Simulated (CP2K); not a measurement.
**C2HF2 (SMILES [CH]=C(F)F) at UB3LYP/6-31G(d) (spherical functions)**

What is the energy change on altering one bond length of C2HF2 at UB3LYP/6-31G* (spherical functions)? 

The calculation is run with CP2K 2026.2.

5 further runs of the same task are left out: 3 that didn't finish, 2 set aside as unsound or not needed.

## 1. The system as given

C2HF2: 5 atoms, total charge 0, spin state doublet. As SMILES, `[CH]=C(F)F`. Geometry: relaxed at PBE0-D4/def2-TZVP.

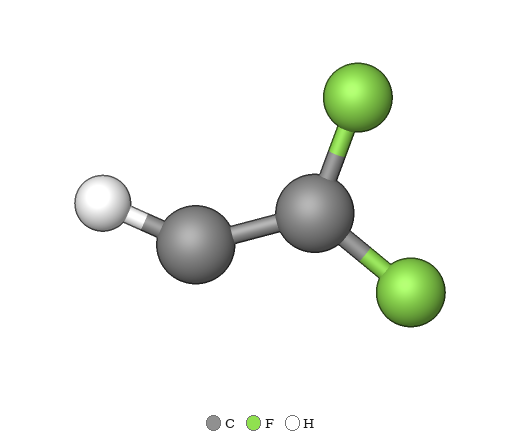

Viewed from a chosen angle; carbon grey, fluorine green, hydrogen white.

## 2. A single-point energy at UB3LYP/6-31G(d) (spherical functions)

mol.inp reads:

```
&GLOBAL
   PROJECT mol
   RUN_TYPE ENERGY
   PRINT_LEVEL MEDIUM
&END

&FORCE_EVAL
   METHOD QUICKSTEP
   &DFT
      BASIS_SET_FILE_NAME ./6_31gs.basis
      POTENTIAL_FILE_NAME POTENTIAL
      MULTIPLICITY 2
      UKS T
      &QS
         METHOD GAPW
         EPS_DEFAULT 1.0E-10
      &END
      &MGRID
         CUTOFF 280
         REL_CUTOFF 50
         NGRIDS 4
      &END
      # cluster boundary conditions
      &POISSON
         PERIODIC NONE
         POISSON_SOLVER MULTIPOLE
      &END
      # self-consistent field
      &SCF
         SCF_GUESS ATOMIC
         EPS_SCF 1.0E-07
         MAX_SCF 150
         ADDED_MOS 5
         &DIAGONALIZATION
            ALGORITHM STANDARD
         &END
         &MIXING
            METHOD DIRECT_P_MIXING
            ALPHA 0.4
         &END
      &END
      &XC
         &XC_FUNCTIONAL
            &HYB_GGA_XC_B3LYP
            &END
         &END
         # exact exchange
         &HF
            FRACTION 0.2
            &SCREENING
               EPS_SCHWARZ 1.0E-10
            &END
            &MEMORY
               MAX_MEMORY 1050
            &END
         &END
      &END
      &PRINT
         &MOMENTS
            PERIODIC F
            REFERENCE COM
            MAX_MOMENT 1
         &END
         &MO ON
            ENERGIES T
            OCCUPATION_NUMBERS T
            NDIGITS 6
            &EACH
               QS_SCF 0
            &END
            ADD_LAST NUMERIC
         &END
         &LOWDIN ON
         &END
         &HIRSHFELD OFF
         &END
      &END
   &END
   # structure
   &SUBSYS
      &CELL
         ABC 8.7 9.9 8.5
         PERIODIC NONE
      &END
      &COORD
         C     -0.028200     0.912700    -0.014900
         C      0.163600    -0.366100     0.124600
         F      1.043800    -0.911700     0.932500
         F     -0.492600    -1.313200    -0.520300
         H     -0.636600     1.604500    -0.563400
      &END
      &TOPOLOGY
         &CENTER_COORDINATES
         &END
      &END
      &KIND C
         BASIS_SET 6-31Gs
         POTENTIAL ALL
         LEBEDEV_GRID 194
         RADIAL_GRID 100
      &END
      &KIND F
         BASIS_SET 6-31Gs
         POTENTIAL ALL
         LEBEDEV_GRID 194
         RADIAL_GRID 100
      &END
      &KIND H
         BASIS_SET 6-31Gs
         POTENTIAL ALL
         LEBEDEV_GRID 194
         RADIAL_GRID 100
      &END
   &END
&END
```

Launch:

```bash
$ OMP_NUM_THREADS=1 cp2k.psmp -i mol.inp -o mol.out
```

The log of the run:

```text
CP2K| version string:                                       CP2K version 2026.2
[...]
 GLOBAL| Method name                                                        CP2K
[...]
 GLOBAL| Run type                                                         ENERGY
[...]
 DFT| Spin unrestricted (spin-polarized) Kohn-Sham calculation               UKS
 DFT| Multiplicity                                                             2
[...]
 DFT| Charge                                                                   0
[...]
 FUNCTIONAL| HYB_GGA_XC_B3LYP:
[...]
 QS| Method:                                                                GAPW
[...]
 QS| Density cutoff [a.u.]:                                                140.0
[...]
 QS| Relative density cutoff [a.u.]:                                        25.0
[...]
                             - Atoms:                                          5
[...]
                             - Spherical basis functions:                     58
[...]
 Number of electrons:                                                         16
[...]
     1 P_Mix/Diag. 0.40E+00    4.8     0.32211090      -277.0560071136 -2.77E+02
[...]
    23 DIIS/Diag.  0.86E-07    2.5     0.00000005      -276.3581765878 -6.25E-13
  *** SCF run converged in    23 steps ***
[...]
  Overlap energy of the core charge distribution:               0.00001066235292
  Self energy of the core charge distribution:               -268.76274656656818
  Core Hamiltonian energy:                                    -23.44402450118275
  Hartree energy:                                              63.76215258161582
  Exchange-correlation energy:                                 -9.11267118664739
  Hartree-Fock Exchange energy:                                -6.16682441362356
[...]
  Ideal and single determinant S**2 :                    0.750000       0.758671
[...]
                     Mulliken Population Analysis
 #  Atom  Element  Kind  Atomic population (alpha,beta) Net charge  Spin moment
       1     C        1         3.663312     2.616516    -0.279828     1.046796
       2     C        1         2.662676     2.740351     0.596972    -0.077675
       3     F        2         4.632139     4.620022    -0.252160     0.012117
       4     F        2         4.645855     4.610048    -0.255903     0.035807
       5     H        3         0.396019     0.413063     0.190919    -0.017044
 # Total charge and spin       16.000000    15.000000    -0.000000     1.000000
[...]
  Dipole moment [Debye]
    X= -0.5256829E+00 Y=  0.8120592E+00 Z= -0.4675015E+00  Total=      1.0744023
 ENERGY| Total FORCE_EVAL ( QS ) energy [hartree]           -276.358176587793764
[...]
```

Run time: 71 s. Hardware: 1 thread of Intel Xeon Platinum 8375C at 2.90GHz (Ice Lake), shared host; peak memory 0.6 GiB.

## 3. The distorted shape, same level

qs.inp reads:

```
&GLOBAL
    PROJECT_NAME qs
    RUN_TYPE ENERGY
    PRINT_LEVEL MEDIUM
&END GLOBAL

&FORCE_EVAL
    METHOD Quickstep
    &DFT
        BASIS_SET_FILE_NAME ./6_31gs.basis
        POTENTIAL_FILE_NAME POTENTIAL
        MULTIPLICITY 2
        SPIN_POLARIZED T
        &QS
            METHOD GAPW
            EPS_DEFAULT 1.0E-10
        &END QS
        &MGRID
            CUTOFF 280
            REL_CUTOFF 50
            NGRIDS 4
        &END MGRID
        &POISSON
            PERIODIC NONE
            POISSON_SOLVER MULTIPOLE
        &END POISSON
        &SCF
            SCF_GUESS ATOMIC
            EPS_SCF 1.0E-07
            MAX_SCF 80
            ADDED_MOS 10
            &DIAGONALIZATION
                ALGORITHM STANDARD
            &END DIAGONALIZATION
            &MIXING
                METHOD DIRECT_P_MIXING
                ALPHA 0.4
            &END MIXING
        &END SCF
        &XC
            &XC_FUNCTIONAL
                &HYB_GGA_XC_B3LYP
                &END HYB_GGA_XC_B3LYP
            &END XC_FUNCTIONAL
            &HF
                FRACTION 0.2
                &SCREENING
                    EPS_SCHWARZ 1.0E-10
                &END SCREENING
                &MEMORY
                    MAX_MEMORY 1050
                &END MEMORY
            &END HF
        &END XC
        &PRINT
            &MOMENTS
                PERIODIC F
                REFERENCE COM
                MAX_MOMENT 1
            &END MOMENTS
            &MO ON
                ENERGIES T
                OCCUPATION_NUMBERS T
                NDIGITS 6
                &EACH
                    QS_SCF 0
                &END EACH
                ADD_LAST NUMERIC
            &END MO
            &LOWDIN ON
            &END LOWDIN
            &HIRSHFELD OFF
            &END HIRSHFELD
            &MO_MOLDEN ON
                NDIGITS 8
            &END MO_MOLDEN
        &END PRINT
    &END DFT
    &SUBSYS
        &CELL
            ABC 8.7 10.1 8.5
            PERIODIC NONE
        &END CELL
        &COORD
            UNIT bohr
            C     -0.1076577     2.0872460    -0.0676994
            C      0.3091592    -0.6918287     0.2354599
            F      1.9724961    -1.7228633     1.7621696
            F     -0.9308791    -2.4815883    -0.9832245
            H     -1.2573671     3.3945585    -1.1042142
        &END COORD
        &TOPOLOGY
            &CENTER_COORDINATES
            &END CENTER_COORDINATES
        &END TOPOLOGY
        &KIND C
            BASIS_SET 6-31Gs
            POTENTIAL ALL
            LEBEDEV_GRID 194
            RADIAL_GRID 100
        &END KIND
        &KIND F
            BASIS_SET 6-31Gs
            POTENTIAL ALL
            LEBEDEV_GRID 194
            RADIAL_GRID 100
        &END KIND
        &KIND H
            BASIS_SET 6-31Gs
            POTENTIAL ALL
            LEBEDEV_GRID 194
            RADIAL_GRID 100
        &END KIND
    &END SUBSYS
&END FORCE_EVAL
```

Launch:

```bash
$ OMP_NUM_THREADS=1 cp2k.psmp qs.inp > qs.out
```

The log of the run:

```text
CP2K| version string:                                       CP2K version 2026.2
[...]
 GLOBAL| Method name                                                        CP2K
[...]
 GLOBAL| Run type                                                         ENERGY
[...]
 DFT| Spin unrestricted (spin-polarized) Kohn-Sham calculation               UKS
 DFT| Multiplicity                                                             2
[...]
 DFT| Charge                                                                   0
[...]
 FUNCTIONAL| HYB_GGA_XC_B3LYP:
[...]
 QS| Method:                                                                GAPW
[...]
 QS| Density cutoff [a.u.]:                                                140.0
[...]
 QS| Relative density cutoff [a.u.]:                                        25.0
[...]
                             - Atoms:                                          5
[...]
                             - Spherical basis functions:                     58
[...]
 Number of electrons:                                                         16
[...]
     1 P_Mix/Diag. 0.40E+00    4.3     0.31419979      -276.8319258418 -2.77E+02
[...]
    27 DIIS/Diag.  0.23E-06    2.8     0.00000006      -276.3279024746  1.71E-13
  *** SCF run converged in    27 steps ***
[...]
  Overlap energy of the core charge distribution:               0.00000157941821
  Self energy of the core charge distribution:               -268.76274656656818
  Core Hamiltonian energy:                                    -23.79507808061499
  Hartree energy:                                              64.11502105996830
  Exchange-correlation energy:                                 -9.03099693180885
  Hartree-Fock Exchange energy:                                -6.13991952299197
[...]
  Ideal and single determinant S**2 :                    0.750000       0.784140
[...]
                     Mulliken Population Analysis
 #  Atom  Element  Kind  Atomic population (alpha,beta) Net charge  Spin moment
       1     C        1         3.729043     2.553060    -0.282103     1.175982
       2     C        1         2.636521     2.806320     0.557159    -0.169799
       3     F        2         4.612671     4.620966    -0.233637    -0.008296
       4     F        2         4.626755     4.612088    -0.238844     0.014667
       5     H        3         0.395010     0.407565     0.197425    -0.012555
 # Total charge and spin       16.000000    15.000000    -0.000000     1.000000
[...]
  Dipole moment [Debye]
    X= -0.5007667E+00 Y=  0.5317713E+00 Z= -0.4529915E+00  Total=      0.8595053
 ENERGY| Total FORCE_EVAL ( QS ) energy [hartree]           -276.327902474645100
[...]
```

Wall time 93 s (1 thread of Intel Xeon Platinum 8375C at 2.90GHz (Ice Lake), shared host); peak memory 0.63 GiB.

## 4. What came out

Level: UB3LYP/6-31G* (spherical functions).

| quantity | value |
| --- | --- |
| first shape: total energy | -276.35818 Eh |
| first shape: dipole moment | 1.07 D |
| first shape: HOMO energy (highest over α and β) | -7.12 eV |
| first shape: LUMO energy (lowest over α and β) | -3.01 eV |
| first shape: ⟨S²⟩ | 0.759 |
| distorted shape: total energy | -276.32790 Eh |
| distorted shape: dipole moment | 0.86 D |
| distorted shape: HOMO energy (highest over α and β) | -6.41 eV |
| distorted shape: LUMO energy (lowest over α and β) | -2.78 eV |
| distorted shape: ⟨S²⟩ | 0.784 |
| energy change with the C1–C2 bond stretched from 1.301 to 1.496 Å | 0.824 eV |

In words: With the C1–C2 bond stretched from 1.301 to 1.496 Å the energy rises by 0.82 eV (79.5 kJ/mol). The first shape isn't relaxed at this level, so the change isn't measured from a minimum.
